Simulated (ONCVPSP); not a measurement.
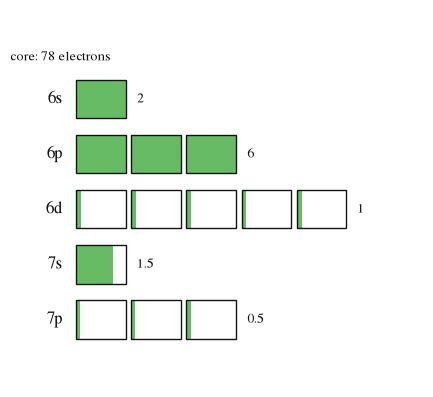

**Figure 1.** The valence shells of the reference configuration: a box for each of the 2l + 1 orbitals, shaded by the share of the shell that is filled, with the electron count at the right.

Pseudopotential generation: Ac (part 1 of 2)

System: actinium (Ac, Z = 89), core [Xe] 4f14 5d10, reference valence 6s2 6p6 6d1 7s1.5 7p0.5, valence charge 11.
Method: ONCV potential, PBE, scalar-relativistic, made with ONCVPSP 4.0.1.

**Output (extracts)**
```
ONCVPSP  (Optimized Norm-Conservinng Vanderbilt PSeudopotential)
scalar-relativistic version 4.0.1

#   n    l    f        energy (Ha)
    1    0    2.00    -3.9367847E+03
    2    0    2.00    -7.2677164E+02
    2    1    6.00    -6.0998791E+02
    3    0    2.00    -1.8125200E+02
    3    1    6.00    -1.4856343E+02
    3    2   10.00    -1.1883601E+02
    4    0    2.00    -4.5056308E+01
    4    1    6.00    -3.4370199E+01
    4    2   10.00    -2.3149353E+01
    4    3   14.00    -1.1077759E+01
    5    0    2.00    -9.6821151E+00
    5    1    6.00    -6.4609441E+00
    5    2   10.00    -2.9694876E+00
    6    0    2.00    -1.5162744E+00
    6    1    6.00    -7.6357924E-01
    6    2    1.00    -1.0067643E-01
    7    0    1.50    -1.5934324E-01
    7    1    0.50    -5.4896485E-02

Reference configufation results
  iterations    25
  all-electron total energy (Ha)   -2.57038252D+04

Begin loop to  construct optimized pseudo wave functions
and semi-local pseudopoentials for all angular momenta

Calculating optimized projector #   1

 for l=   0

    Fraction of norm inside rc  0.983334
    Optimizing pswf for qcut=   4.30 a_B^-1,  ecut=   9.26 Ha
    Residual kinetic energy error=  1.32D-06 Ha

    Energy error per electron        Cutoff
         Ha          eV             Ha
         0.01000     0.27211        2.41
         0.00100     0.02721        5.73
         0.00010     0.00272        7.15
         0.00001     0.00027        8.56

Calculating optimized projector #   2

 for l=   0

    Fraction of norm inside rc  0.141623
    Optimizing pswf for qcut=   4.30 a_B^-1,  ecut=   9.26 Ha
    Residual kinetic energy error=  7.94D-06 Ha

    Energy error per electron        Cutoff
         Ha          eV             Ha
         0.01000     0.27211        1.92
         0.00100     0.02721        6.00
         0.00010     0.00272        7.69
         0.00001     0.00027        9.54

Calculating optimized projector #   1

 for l=   1

    Fraction of norm inside rc  0.960858
    Optimizing pswf for qcut=   4.41 a_B^-1,  ecut=   9.70 Ha
    Residual kinetic energy error=  3.27D-08 Ha

    Energy error per electron        Cutoff
         Ha          eV             Ha
         0.01000     0.27211        3.14
         0.00100     0.02721        4.10
         0.00010     0.00272        4.89
         0.00001     0.00027        5.58

Calculating optimized projector #   2

 for l=   1

    Fraction of norm inside rc  0.058113
    Optimizing pswf for qcut=   4.41 a_B^-1,  ecut=   9.70 Ha
    Residual kinetic energy error=  3.77D-08 Ha

    Energy error per electron        Cutoff
         Ha          eV             Ha
         0.01000     0.27211        2.08
         0.00100     0.02721        3.24
         0.00010     0.00272        4.08
         0.00001     0.00027        5.83

   Wellstate for l =  2  n =  8
     eigenvalue =   1.0993
     asymptotic potential =   1.5993
     half-point radius =  6.0712

Calculating optimized projector #   1

 for l=   2

    Fraction of norm inside rc  0.440442
    Optimizing pswf for qcut=   2.90 a_B^-1,  ecut=   4.20 Ha
    Residual kinetic energy error=  3.16D-04 Ha

    Energy error per electron        Cutoff
         Ha          eV             Ha
         0.01000     0.27211        2.63
         0.00100     0.02721        3.69
         0.00010     0.00272        5.21
         0.00001     0.00027       10.09

Calculating optimized projector #   2

 for l=   2

    Fraction of norm inside rc  0.154030
    Optimizing pswf for qcut=   2.90 a_B^-1,  ecut=   4.20 Ha
    Residual kinetic energy error=  2.14D-03 Ha

    Energy error per electron        Cutoff
         Ha          eV             Ha
         0.01000     0.27211        3.49
         0.00100     0.02721        4.66
         0.00010     0.00272        8.30
         0.00001     0.00027       17.69

WARNING wellstate: localized bound state found for n= 5 l= 3
WARNING this state with energy -0.02142180
WARNING will be used for the first projector

   Wellstate for l =  3  n = 10
     eigenvalue =   3.7786
     asymptotic potential =   4.2786
     half-point radius =  6.0003

Calculating optimized projector #   1

 for l=   3

    Fraction of norm inside rc  0.866972
    Optimizing pswf for qcut=   3.00 a_B^-1,  ecut=   4.49 Ha
    Residual kinetic energy error=  9.51D-02 Ha

    Energy error per electron        Cutoff
         Ha          eV             Ha
         0.01000     0.27211       20.81
         0.00100     0.02721       30.68
         0.00010     0.00272       39.92
         0.00001     0.00027       88.66

Calculating optimized projector #   2

 for l=   3

    Fraction of norm inside rc  0.186540
    Optimizing pswf for qcut=   3.00 a_B^-1,  ecut=   4.49 Ha
    Residual kinetic energy error=  3.06D-01 Ha

    Energy error per electron        Cutoff
         Ha          eV             Ha
         0.01000     0.27211       10.71
         0.00100     0.02721       36.36
         0.00010     0.00272       42.25
         0.00001     0.00027       59.29

Construct Vanderbilt / Kleinmman-Bylander projectors

B matrix Hermiticity error, ll=   0
   1   2    1.1367E-04

  Orthonormal projector coefficients  2.1434E+00 -8.8130E-01

B matrix Hermiticity error, ll=   1
   1   2    3.1344E-05

  Orthonormal projector coefficients -6.9977E-01  2.4799E-01

B matrix Hermiticity error, ll=   2
   1   2   -6.0614E-05

  Orthonormal projector coefficients -2.9938E-01  2.0670E-01

B matrix Hermiticity error, ll=   3
   1   2    2.6961E-04

  Orthonormal projector coefficients  2.0940E+00 -1.6437E+00

Model core correction analysis
  based on d2Exc/dn_idn_j

d2excae - all-electron derivatives

   -2.396903D-02   -1.917709D-02   -5.059557D-03   -1.646854D-03
   -9.085101D-04
   -1.917700D-02   -2.102918D-02   -1.010229D-02   -3.394574D-03
   -9.505682D-04
   -5.059288D-03   -1.010206D-02   -1.709556D-02   -1.637138D-02
   -9.177210D-03
   -1.646452D-03   -3.393505D-03   -1.636878D-02   -2.257190D-02
   -1.635511D-02
   -9.084845D-04   -9.500055D-04   -9.169874D-03   -1.634880D-02
   -2.408598D-02

d2excps - pseudofunction derivatives with no core correction

   -3.803434D-02   -2.472047D-02   -5.950241D-03   -3.181114D-03
   -1.344997D-03
   -2.472146D-02   -2.335079D-02   -1.048048D-02   -4.031564D-03
   -1.174082D-03
   -5.950097D-03   -1.048015D-02   -1.727980D-02   -1.650861D-02
   -9.215923D-03
   -3.181622D-03   -4.030481D-03   -1.650608D-02   -2.279425D-02
   -1.641127D-02
   -1.345088D-03   -1.173537D-03   -9.208604D-03   -1.640497D-02
   -2.410560D-02

rms 2nd derivative error    3.302724E-03

rmatch, rhocmatch    1.4066    2.4340

Coarse scan for minimum error
  matrix elements: rms 2nd-derivative errors (mHa)
  column index : amplitude prefactor to rhocmatch
  row index : scale prefactor to rmatch

         1.500  2.000  2.500  3.000  3.500  4.000  4.500  5.000  5.500  6.000

  1.0    2.174  1.952  1.768  1.613  1.478  1.360  1.254  1.159  1.073  0.994
  1.1    1.925  1.651  1.422  1.227  1.057  0.908  0.775  0.656  0.549  0.454
  1.2    1.664  1.337  1.063  0.830  0.629  0.456  0.314  0.219  0.206  0.269
  1.3    1.398  1.022  0.714  0.465  0.297  0.275  0.382  0.526  0.674  0.816
  1.4    1.140  0.736  0.452  0.367  0.492  0.685  0.883  1.072  1.249  1.415
  1.5    0.911  0.554  0.494  0.683  0.934  1.181  1.413  1.627  1.824  2.007
  1.6    0.755  0.597  0.799  1.101  1.401  1.680  1.935  2.168  2.382  2.579
  1.7    0.728  0.835  1.174  1.533  1.866  2.168  2.441  2.688  2.914  3.121
  1.8    0.845  1.151  1.565  1.961  2.318  2.638  2.925  3.185  3.420  3.635
  1.9    1.061  1.492  1.957  2.381  2.758  3.092  3.391  3.660  3.902  4.123

Nelder-Mead iteration
 converged in  12 steps
amplitude prefactor, scale prefactor
    5.6054    1.1866

Optimized Teter model core charge

d2excps - pseudofunction derivatives with core correction

   -2.399022D-02   -1.915105D-02   -5.569123D-03   -1.817198D-03
   -9.055637D-04
   -1.915092D-02   -2.066503D-02   -1.036939D-02   -3.528391D-03
   -9.533872D-04
   -5.568868D-03   -1.036910D-02   -1.733971D-02   -1.646893D-02
   -9.197084D-03
   -1.816784D-03   -3.527280D-03   -1.646640D-02   -2.265347D-02
   -1.637100D-02
   -9.055356D-04   -9.528248D-04   -9.189766D-03   -1.636470D-02
   -2.408848D-02

rms 2nd derivative error    1.976747E-04

Pseudoatom total energy  -30.269343

Diagnostic tests using Vanderbilt-Kleinman-Bylander pseudopotentials
  1 or more projectors used as specified by nproj input data

   l    rcore       rmatch      e in        delta e   norm test  slope test

   0   2.9009457   2.9890247  -1.5162744   0.0000006   1.0001393   1.0001294
   0   2.9009457   2.9890247  -0.1593432   0.0000004   1.0000154   1.0000121

   1   3.3089879   3.4094559  -0.7635792   0.0000003   1.0000881   1.0000864
   1   3.3089879   3.4094559  -0.0548965   0.0000008   1.0000208   1.0000075

   2   3.0069589   3.0982566  -0.1006764   0.0000004   1.0000270   1.0000316
   2   3.0069589   3.0982566   1.0993236   0.0000076   1.0001434   1.0001434

   3   3.3689077   3.4711951  -0.0214218  -0.0000001   0.9996068   0.9996043
run_diag: lschvkbbe ERROR   2   6   3  60  3.77857821E+00  4.20643603E+00
   3   3.3689077   3.4711951   3.7785782   0.4278578   0.8562741   1.0855968

 Testing for bound ghosts
   n   l    E NL Schr. Eq   E Basis Diag.   E Cutoff

   1   0       -1.516274       -1.516272     22.78
   2   0       -0.159343       -0.154343     22.78

   2   1       -0.763579       -0.763577     20.54
   3   1       -0.054896       -0.041521     20.54

   3   2       -0.100676       -0.098717     28.46

   4   3       -0.021422       -0.020958     43.52

 Testing for highly-localized positive-energy ghosts
       l    <radius>/rc     E Basis Diag.   E Cutoff

Test configuration 0

   n   l     f        eae           eps        diff
   1   0  2.0000-3936.78469859
   2   0  2.0000 -726.77164281
   2   1  6.0000 -609.98791171
   3   0  2.0000 -181.25200165
   3   1  6.0000 -148.56343289
   3   2 10.0000 -118.83600900
   4   0  2.0000  -45.05630800
   4   1  6.0000  -34.37019934
   4   2 10.0000  -23.14935276
   4   3 14.0000  -11.07775852
   5   0  2.0000   -9.68211505
   5   1  6.0000   -6.46094409
   5   2 10.0000   -2.96948762
   6   0  2.0000   -1.51627439   -1.51627375    6.39D-07
   6   1  6.0000   -0.76357924   -0.76357898    2.57D-07
   6   2  1.0000   -0.10067643   -0.10067607    3.56D-07
   7   0  1.5000   -0.15934324   -0.15934285    3.99D-07
   7   1  0.5000   -0.05489648   -0.05489570    7.81D-07

    Total energies and differences
      AE_ref= -2.57038252D+04  AE_tst= -2.57038252D+04  dif=  0.00D+00
      PS_ref= -3.02693428D+01  PS_tst= -3.02693428D+01  dif= -4.94D-13
      PSP excitation error=  4.94D-13

Test configuration 1

   n   l     f        eae           eps        diff
   1   0  2.0000-3936.75964276
   2   0  2.0000 -726.74668647
   2   1  6.0000 -609.96296862
   3   0  2.0000 -181.22699204
   3   1  6.0000 -148.53842503
   3   2 10.0000 -118.81100840
   4   0  2.0000  -45.03128508
   4   1  6.0000  -34.34518221
   4   2 10.0000  -23.12434158
   4   3 14.0000  -11.05274549
   5   0  2.0000   -9.65715540
   5   1  6.0000   -6.43603385
   5   2 10.0000   -2.94468589
   6   0  2.0000   -1.49158693   -1.49127929    3.08D-04
   6   1  6.0000   -0.73944880   -0.73948299   -3.42D-05
   6   2  1.0000   -0.08277037   -0.08282798   -5.76D-05
   7   0  2.0000   -0.14497874   -0.14495418    2.46D-05

    Total energies and differences
      AE_ref= -2.57038252D+04  AE_tst= -2.57038766D+04  dif= -5.14D-02
      PS_ref= -3.02693428D+01  PS_tst= -3.03207898D+01  dif= -5.14D-02
      PSP excitation error=  1.97D-07

Test configuration 2

   n   l     f        eae           eps        diff
   1   0  2.0000-3936.97444227
   2   0  2.0000 -726.96091656
   2   1  6.0000 -610.17719622
   3   0  2.0000 -181.44124361
   3   1  6.0000 -148.75267554
   3   2 10.0000 -119.02522792
   4   0  2.0000  -45.24551349
   4   1  6.0000  -34.55939204
   4   2 10.0000  -23.33852785
   4   3 14.0000  -11.26693063
   5   0  2.0000   -9.87109469
   5   1  6.0000   -6.64983989
   5   2 10.0000   -3.15813610
   6   0  2.0000   -1.70407783   -1.70491661   -8.39D-04
   6   1  6.0000   -0.95085297   -0.95104582   -1.93D-04
   6   2  1.0000   -0.27369279   -0.27357603    1.17D-04
   7   0  1.0000   -0.31870128   -0.31875425   -5.30D-05

    Total energies and differences
      AE_ref= -2.57038252D+04  AE_tst= -2.57036466D+04  dif=  1.79D-01
      PS_ref= -3.02693428D+01  PS_tst= -3.00906789D+01  dif=  1.79D-01
      PSP excitation error= -7.65D-05

Test configuration 3

   n   l     f        eae           eps        diff
   1   0  2.0000-3937.22573634
   2   0  2.0000 -727.21147405
   2   1  6.0000 -610.42774363
   3   0  2.0000 -181.69177052
   3   1  6.0000 -149.00319744
   3   2 10.0000 -119.27572272
   4   0  2.0000  -45.49592035
   4   1  6.0000  -34.80975974
   4   2 10.0000  -23.58885545
   4   3 14.0000  -11.51725124
   5   0  2.0000  -10.12084807
   5   1  6.0000   -6.89931924
   5   2 10.0000   -3.40697541
   6   0  2.0000   -1.95050922   -1.95289064   -2.38D-03
   6   1  6.0000   -1.19388860   -1.19426491   -3.76D-04
   6   2  1.0000   -0.49092224   -0.49041648    5.06D-04

    Total energies and differences
      AE_ref= -2.57038252D+04  AE_tst= -2.57032332D+04  dif=  5.92D-01
      PS_ref= -3.02693428D+01  PS_tst= -2.96770498D+01  dif=  5.92D-01
      PSP excitation error= -2.82D-04

Test configuration 4

   n   l     f        eae           eps        diff
   1   0  2.0000-3936.86194880
   2   0  2.0000 -726.84872694
   2   1  6.0000 -610.06500875
   3   0  2.0000 -181.32904922
   3   1  6.0000 -148.64048213
   3   2 10.0000 -118.91304959
   4   0  2.0000  -45.13334167
   4   1  6.0000  -34.44723185
   4   2 10.0000  -23.22638134
   4   3 14.0000  -11.15478536
   5   0  2.0000   -9.75910907
   5   1  6.0000   -6.53793707
   5   2 10.0000   -3.04644416
   6   0  2.0000   -1.59301356   -1.59322915   -2.16D-04
   6   1  6.0000   -0.84057175   -0.84067915   -1.07D-04
   6   2  1.0000   -0.17449651   -0.17448383    1.27D-05
   7   0  1.5000   -0.22924011   -0.22924753   -7.42D-06

    Total energies and differences
      AE_ref= -2.57038252D+04  AE_tst= -2.57037834D+04  dif=  4.18D-02
      PS_ref= -3.02693428D+01  PS_tst= -3.02274840D+01  dif=  4.19D-02
      PSP excitation error= -2.43D-05
```

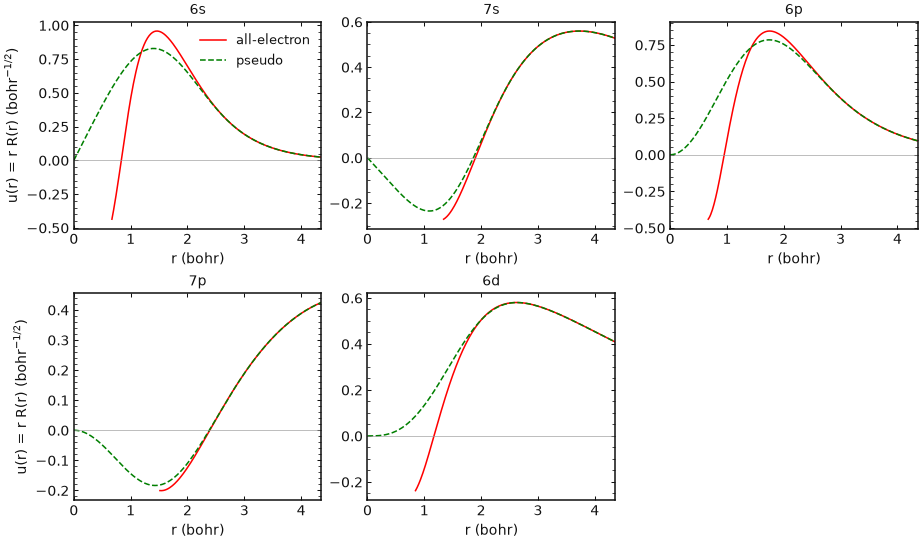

**Figure 2.** Pseudo-waves (dashed) against the all-electron radial functions (solid). The innermost oscillations of some all-electron curves aren't drawn. Reference configuration 6s2 6p6 6d1 7s1.5 7p0.5.

- Matching radii: 6s at 2.90 bohr; 7s at 2.90 bohr; 6p at 3.30 bohr; 7p at 3.30 bohr; 6d at 3.00 bohr. The curves merge smoothly, so the plot gives these only roughly.
- Nodes of the pseudo-waves: 6s has no node; 7s has a node at about 1.9 bohr; 6p has no node; 7p has a node at about 2.4 bohr; 6d has no node. A node in 7s and 7p is expected, since a lower shell of the same l is also in the valence and the two must stay orthogonal.

(Continued in part 2.) Outcome of the run: generated.

The ONCVPSP run behind this needed 8.3 s of wall time on one thread (processor not recorded).
